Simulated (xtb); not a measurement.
**C4H7ClO (2-chloro-3-buten-1-ol) at GFN0-xTB**

Aim: the energy change on altering one bond length of C4H7ClO (2-chloro-3-buten-1-ol) at GFN0-xTB, from 2 runs. 

The results are computed with xtb 6.7.1.

7 further runs of the same task are left out: 7 set aside as unsound or not needed.

## (1) The system as given

The species is C4H7ClO (13 atoms), meant as a singlet with charge 0. SMILES: `C=CC(Cl)CO`. The shape is that of a GFN2-xTB optimisation. This is one conformer, not always the lowest.

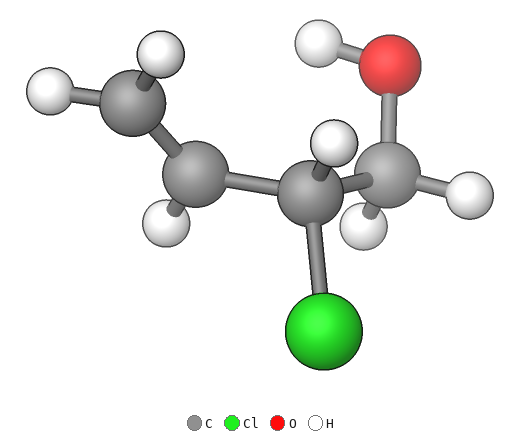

Viewed from a chosen angle; carbon grey, chlorine green, oxygen red, hydrogen white.

## (2) Energy and gradient at GFN0-xTB

File xtb.inp:

```
$chrg 0
$spin 0
$end
```

File mol.coord:

```
$coord
     -3.710363862135      0.853721571322      0.565613926362  c
     -1.671028120223      0.608756373787     -0.852606632909  c
      0.264070328655     -1.408469572467     -0.488267436081  c
      0.389170198105     -3.301616101379     -3.303543622026  cl
      2.905038176865     -0.306022248622     -0.020220069533  c
      3.024298792590      0.969920830725      2.299532132012  o
     -4.111477129348     -0.426057652058      2.097142464065  h
     -5.062897541314      2.339367558719      0.248839136091  h
     -1.300112676481      1.894922871468     -2.398931726167  h
     -0.256095684409     -2.672280610095      1.059796205213  h
      3.421708196599      0.943389075936     -1.597442184930  h
      4.292871940051     -1.829065916025      0.097018539238  h
      1.814798483784      2.333452715949      2.293088165927  h
$end
```

Run with:

```sh
$ xtb mol.coord --grad --gfn 0 --json --input xtb.inp --parallel 1 | tee mol.out
```

The log of the run:

```text
* xtb version 6.7.1
   ID    Z sym.   atoms
    1    6 c      1-3, 5
    2   17 cl     4
    3    8 o      6
    4    1 h      7-13

           -------------------------------------------------
          |                Calculation Setup                |
           -------------------------------------------------

          program call               : xtb mol.coord --grad --gfn 0 --json --input xtb.inp --parallel 1
          coordinate file            : mol.coord
          omp threads                :                     1

           -------------------------------------------------
          |                 G F N 0 - x T B                 |
           -------------------------------------------------

      * Hamiltonian:
        H0-scaling (s, p, d)           2.000000    2.486800    2.270000
        zeta-weighting                 1.000000
      * Dispersion:
        s8                             2.850000
        a1                             0.800000
        a2                             4.600000
        s9                             0.000000
      * Repulsion:
        kExp                           1.500000
        rExp                           1.000000
      * Coulomb:
        alpha                          0.000000
        third order                    atomic
        anisotropic                    false
      * Polar bond correction:
        rad-shift                      0.053700
        strength                      -0.012900
        en-exp                         3.484700
        en-scale                       0.509700

          ...................................................
          :                      SETUP                      :
          :.................................................:
          :  # basis functions                  44          :
          :  # atomic orbitals                  43          :
          :  # shells                           27          :
          :  # electrons                        36          :
          :  electronic temp.          300.0000000     K    :
          :  accuracy                    1.0000000          :
          :  -> integral cutoff          0.2500000E+02      :
          :  -> integral neglect         0.1000000E-07      :
          ...................................................
  Checking positiv definite overlap ...  done.

         #    Occupation            Energy/Eh            Energy/eV
      -------------------------------------------------------------
         1        2.0000           -0.9717467             -26.4426
       ...           ...                  ...                  ...
        12        2.0000           -0.4994387             -13.5904
        13        2.0000           -0.4852267             -13.2037
        14        2.0000           -0.4675014             -12.7214
        15        2.0000           -0.4450584             -12.1107
        16        2.0000           -0.4402207             -11.9790
        17        2.0000           -0.4362015             -11.8696
        18        2.0000           -0.4119154             -11.2088 (HOMO)
        19                         -0.2657327              -7.2310 (LUMO)
        20                         -0.2099689              -5.7135
        21                         -0.1626268              -4.4253
        22                         -0.1435290              -3.9056
        23                         -0.1250414              -3.4026
       ...                                ...                  ...
        43                          0.5462982              14.8655
      -------------------------------------------------------------
                  HL-Gap            0.1461826 Eh            3.9778 eV
             Fermi-level            0.0000000 Eh            0.0000 eV

 EHT (total)                   0 d,  0 h,  0 min,  0.002 sec
 EHT setup                      ...        0 min,  0.000 sec (  2.744%)
 Coordination number            ...        0 min,  0.000 sec (  1.343%)
 EEQ model density              ...        0 min,  0.000 sec (  1.537%)
 D4 Dispersion                  ...        0 min,  0.000 sec (  6.678%)
 Integral evaluation            ...        0 min,  0.001 sec ( 28.498%)
 Cholesky factorization         ...        0 min,  0.000 sec (  1.481%)
 Zeroth order Hamiltonian       ...        0 min,  0.000 sec ( 14.822%)
 Gradient calculation           ...        0 min,  0.001 sec ( 40.097%)

         :::::::::::::::::::::::::::::::::::::::::::::::::::::
         ::                     SUMMARY                     ::
         :::::::::::::::::::::::::::::::::::::::::::::::::::::
         :: total energy             -19.849486175381 Eh    ::
         :: gradient norm              0.018266327636 Eh/a0 ::
         :: HOMO-LUMO gap              3.977832178256 eV    ::
         ::.................................................::
         :: H0 energy                -20.003482036309 Eh    ::
         :: repulsion energy           0.223567980870 Eh    ::
         :: electrostat energy        -0.053222027826 Eh    ::
         :: -> Gsolv                   0.000000000000 Eh    ::
         ::    -> Gsasa                0.000000000000 Eh    ::
         ::    -> Gshift               0.000000000000 Eh    ::
         :: dispersion energy         -0.003904586771 Eh    ::
         :: short-range corr.         -0.012445505345 Eh    ::
         :: add. restraining           0.000000000000 Eh    ::
         :: total charge               0.000000000000 e     ::
         :::::::::::::::::::::::::::::::::::::::::::::::::::::

           -------------------------------------------------
          |                Property Printout                |
           -------------------------------------------------

    * Orbital Energies and Occupations

         #    Occupation            Energy/Eh            Energy/eV
      -------------------------------------------------------------
         1        2.0000           -0.9717467             -26.4426
       ...           ...                  ...                  ...
         6        2.0000           -0.5943788             -16.1739
         7        2.0000           -0.5630275             -15.3208
         8        2.0000           -0.5510279             -14.9942
         9        2.0000           -0.5318304             -14.4718
        10        2.0000           -0.5273782             -14.3507
        11        2.0000           -0.5182477             -14.1022
        12        2.0000           -0.4994387             -13.5904
        13        2.0000           -0.4852267             -13.2037
        14        2.0000           -0.4675014             -12.7214
        15        2.0000           -0.4450584             -12.1107
        16        2.0000           -0.4402207             -11.9790
        17        2.0000           -0.4362015             -11.8696
        18        2.0000           -0.4119154             -11.2088 (HOMO)
        19                         -0.2657327              -7.2310 (LUMO)
        20                         -0.2099689              -5.7135
        21                         -0.1626268              -4.4253
        22                         -0.1435290              -3.9056
        23                         -0.1250414              -3.4026
        24                         -0.1178994              -3.2082
        25                         -0.0923856              -2.5139
        26                         -0.0852660              -2.3202
        27                         -0.0745343              -2.0282
        28                         -0.0682758              -1.8579
        29                         -0.0631808              -1.7192
       ...                                ...                  ...
        43                          0.5462982              14.8655
      -------------------------------------------------------------
                  HL-Gap            0.1461826 Eh            3.9778 eV
             Fermi-level            0.0000000 Eh            0.0000 eV

     #   Z          covCN         q      C6AA      α(0)
     1   6 c        2.838    -0.337    39.606    10.281
     2   6 c        2.934    -0.084    31.720     9.208
     3   6 c        3.768     0.054    22.066     6.776
     4  17 cl       0.969    -0.219   104.040    15.592
     5   6 c        3.712     0.059    22.041     6.787
     6   8 o        1.656    -0.537    23.511     6.559
     7   1 h        0.926     0.172     1.253     1.751
     8   1 h        0.926     0.168     1.278     1.768
     9   1 h        0.925     0.123     1.588     1.971
    10   1 h        0.924     0.099     1.791     2.093
    11   1 h        0.923     0.079     1.987     2.205
    12   1 h        0.924     0.113     1.670     2.021
    13   1 h        0.805     0.310     0.693     1.307

 Mol. C6AA /au·bohr⁶  :       1995.382210
 Mol. C8AA /au·bohr⁸  :      53402.633896
 Mol. α(0) /au        :         68.317768

Wiberg/Mayer (AO) data.
largest (>0.10) Wiberg bond orders for each atom

 ---------------------------------------------------------------------------
     #   Z sym  total        # sym  WBO       # sym  WBO       # sym  WBO
 ---------------------------------------------------------------------------
     1   6 c    3.992 --     2 c    1.968     8 h    0.978     7 h    0.976
     2   6 c    3.984 --     1 c    1.968     3 c    1.024     9 h    0.969
     3   6 c    3.924 --     2 c    1.024     5 c    0.974    10 h    0.966
                             4 cl   0.922
     4  17 cl   1.046 --     3 c    0.922
     5   6 c    3.955 --     6 o    0.999    12 h    0.974     3 c    0.974
                            11 h    0.969
     6   8 o    2.067 --     5 c    0.999    13 h    0.982
     7   1 h    0.986 --     1 c    0.976
     8   1 h    0.988 --     1 c    0.978
     9   1 h    0.984 --     2 c    0.969
    10   1 h    0.988 --     3 c    0.966
    11   1 h    0.988 --     5 c    0.969
    12   1 h    1.003 --     5 c    0.974
    13   1 h    0.986 --     6 o    0.982
 ---------------------------------------------------------------------------

Topologies differ in total number of bonds
Writing topology from bond orders to xtbtopo.mol

 dipole moment from electron density (au)
     X       Y       Z
  -0.3182   0.5929   0.1706  total (Debye):    1.764

           -------------------------------------------------
          | TOTAL ENERGY              -19.849486175381 Eh   |
          | GRADIENT NORM               0.018266327636 Eh/α |
          | HOMO-LUMO GAP               3.977832178256 eV   |
           -------------------------------------------------

------------------------------------------------------------------------
------------------------------------------------------------------------
 total:
 * wall-time:     0 d,  0 h,  0 min,  0.009 sec
 *  cpu-time:     0 d,  0 h,  0 min,  0.009 sec
 * ratio c/w:     1.000 speedup
 SCF:
 * wall-time:     0 d,  0 h,  0 min,  0.002 sec
 *  cpu-time:     0 d,  0 h,  0 min,  0.002 sec
 * ratio c/w:     0.999 speedup
```

Standard error:

```text
normal termination of xtb
```

It took 0.025 s on 1 thread of AMD EPYC 9R45 (Zen 5), shared host.

(Continued in part 2 of 2.)
